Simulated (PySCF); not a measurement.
# C$_{4}$H$_{8}$F$_{2}$Si: what the fields show

```xyz
15

F     0.0529   -1.7702   -1.5029
C    -0.5816   -1.2341   -0.3853
C    -1.0885    0.1680   -0.7216
C     0.0702    1.1521   -0.5849
C     0.7175    0.9211    0.7814
F     1.9941    1.4630    0.8097
Si    0.7196   -0.9936    1.0182
H    -1.4090   -1.9185   -0.1780
H    -1.5020    0.1900   -1.7311
H    -1.8807    0.4264   -0.0161
H    -0.2647    2.1834   -0.7060
H     0.8162    0.9437   -1.3544
H     0.1655    1.4521    1.5661
H     1.9998   -1.5874    0.6610
H     0.1862   -1.3879    2.3219
```

Geometry: GFN2-xTB.

The calculation used PBE0/pcSseg-1, SCF density, gas phase, non-relativistic (PySCF 2.14.0).

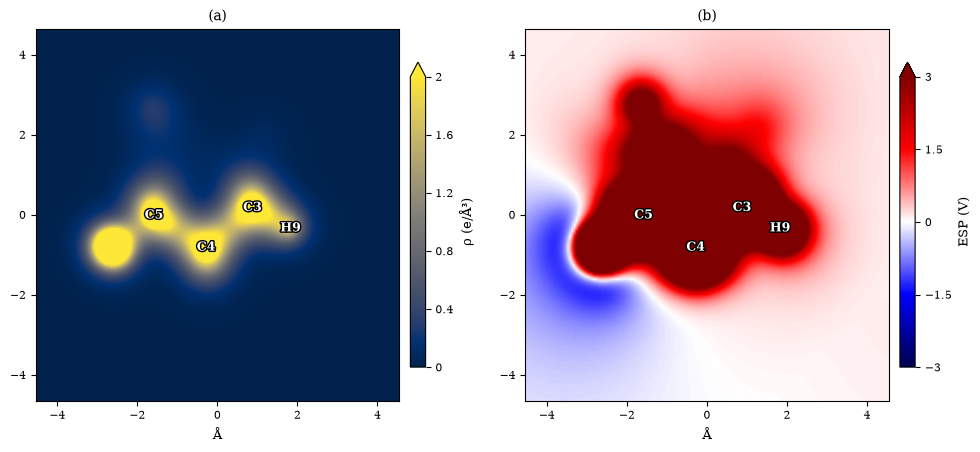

Figure 1. (a) electron density; (b) electrostatic potential on the plane of atoms C3, C4 and C5.

Question: Interpret the plot.

Answer:
- The plane passes through C and H nuclei.
- C–C (1.53 Å): ρ is about 1.6 e/Å³ halfway.
- C–H (1.09 Å): ρ at the midpoint is about 2 e/Å³.
- In this plane, outside the dense part of the molecule, the potential is most negative (−1.3 V) near F6, which lies off the plane.

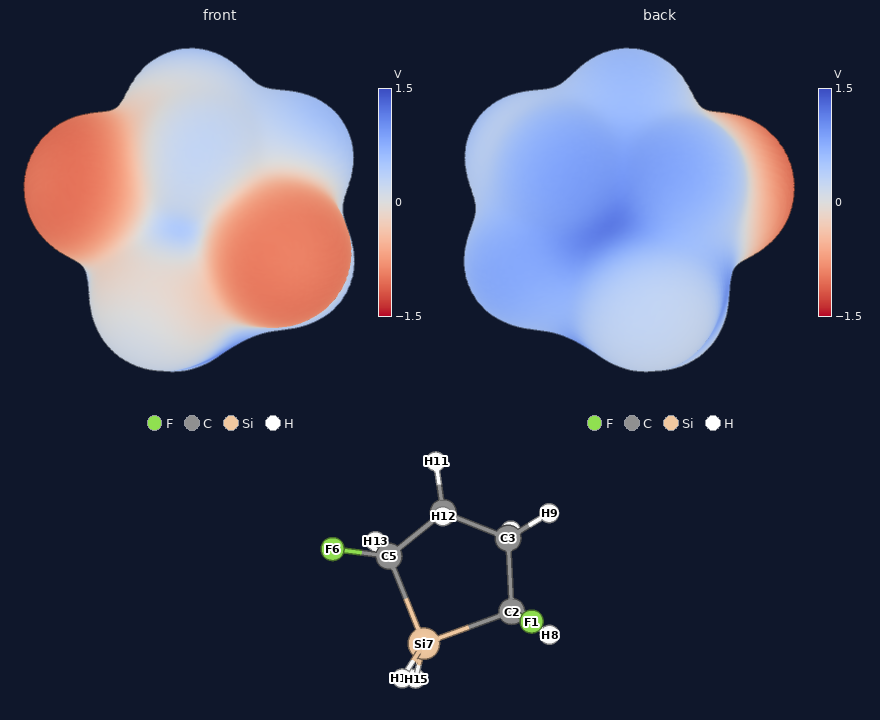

Figure 2. The molecular electrostatic potential painted on the density surface at 0.001 e/bohr³, seen from the front and from behind; the colour scale runs from red (negative) to blue (positive). The bare structure is drawn below in the same view.

Question: Which sites attract a positive test charge, and which a negative one?

Answer: A positive charge is drawn to the negative regions and a negative charge to the positive ones. The most negative region (about −1.0 V, or −23 kcal/mol for a unit charge) lies over F6, the most positive (about +1.1 V, or +25 kcal/mol for a unit charge) over Si7 and H10.

Question: How polar is the molecule by this calculation?

Answer: Its dipole moment is 2.55 D.

Run time: the PBE0/pcSseg-1 NMR shielding run behind this (15 atoms in its input) took 47 s of wall time on one thread of Arm Neoverse N1, with a peak memory of 0.75 GiB. The host was shared with other jobs, which can slow a run.
